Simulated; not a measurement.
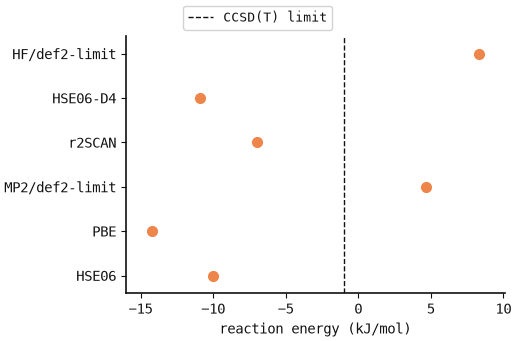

Electronic reaction energy of CH₇BOSi (OBC[SiH3]) + Si₂H₅OF (O[SiH](F)[SiH3]) → Si₃H₇OF (O[SiH](F)[SiH2][SiH3]) + CH₅BO (CBO) (SMILES in brackets) at several levels (functionals in def2-TZVPP unless a basis is named), isolated molecules at PBE0-D4 triple-zeta geometries, minima by their frequencies, no zero-point or thermal terms. The line is frozen-core CCSD(T) at the basis limit (MP2 extrapolated from triple and quadruple zeta, plus CCSD(T) less MP2 in a smaller set). No dispersion term is added to r2SCAN, PBE and HSE06.

Q: What do zero-point energy and temperature add?

A: Zero-point change 3.9 kJ/mol; at 298.15 K and 1 bar the CCSD(T) limit plus thermal terms gives an enthalpy of reaction of 4.5 and a free energy of 1.6 kJ/mol (harmonic PBE0-D4 modes, ideal gas).

Q: Give the values.

A:
```
         level  kJ/mol  less CCSD(T) limit
 HF/def2-limit     8.3                 9.3
      HSE06-D4   −10.9                −9.9
        r2SCAN    −7.0                −6.0
MP2/def2-limit     4.7                 5.7
           PBE   −14.2               −13.2
         HSE06   −10.0                −9.1
 CCSD(T) limit    −1.0                 0.0
```

Caveats: one conformer of each flexible molecule.
